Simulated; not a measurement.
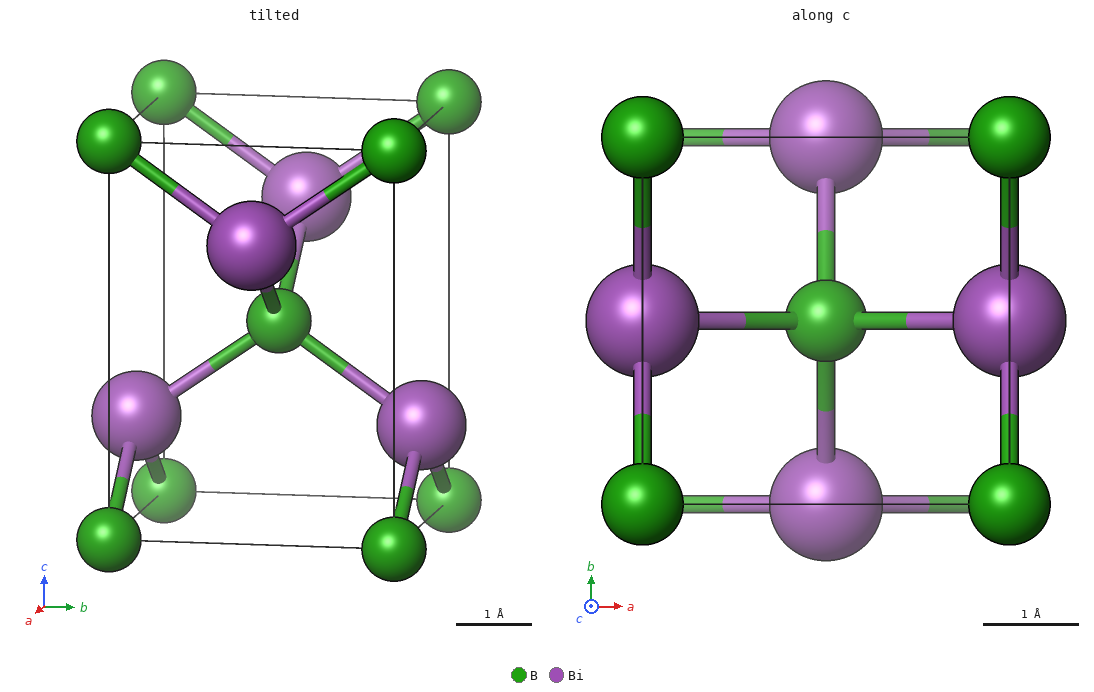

Shown here is a ball-and-stick view of the crystal, taken slightly off an axis and along the c axis. The wireframe shows the conventional unit cell.

BiB, space group I-4m2 (No. 119), a = 3.882 Å, b = 3.882 Å, c = 5.407 Å, α = 90.00°, β = 90.00°, γ = 90.00°. The initial geometry was a structure type filled with these elements by a generator (whether the compound takes this form wasn't checked). The cell was then strained or its atoms displaced on purpose. It was run through an electronic-structure code as a DFT input.

This one geometry was computed with an electronic-structure code (DFT, plane waves, PAW) at three levels of theory: HSE06, r2SCAN and PBE. It was relaxed with r2SCAN and then strained.

Which level gives the highest pressure at this volume, and what does that say about its equilibrium volume?

Answer. Highest: PBE (2.5 GPa), which points to the largest equilibrium volume. Lowest, with the smallest volume: HSE06 (-0.6 GPa). Levels within 0.5 GPa of each other can't be told apart.

How does the band gap change with the level of theory?

Answer. PBE: a gap of 0.32 eV, direct; r2SCAN: a gap of 0.42 eV, direct; HSE06: a gap of 0.92 eV, indirect.

Collect the results in a table.

Answer.
| level | cutoff (eV) | k-mesh of the run's cell | gap (eV) | pressure (GPa) |
| --- | --- | --- | --- | --- |
| HSE06 | 420 | 6×6×6 | 0.92 | -0.6 |
| r2SCAN | 500 | 8×8×8 | 0.42 | 1.2 |
| PBE | 420 | 8×8×8 | 0.32 | 2.5 |

Gaps are taken on the k-mesh, the band path or extra points of each run.

Wall time of the runs with 2 atoms in the input: PBE single point, 2.5 s; r2SCAN single point, 4.8 s; HSE06 single point, 86 s. They ran on 2 threads of Intel Xeon Platinum 8259CL (Skylake/Cascade Lake). Launch command: `dft run input.yaml --threads 2 --pin off --max-ram 2211MiB --backend cpu --events-out ev --progress --plain --runs-dir out`. Each time covers all that its run computed. The hosts were shared, so the times are rough. The program was a development build.
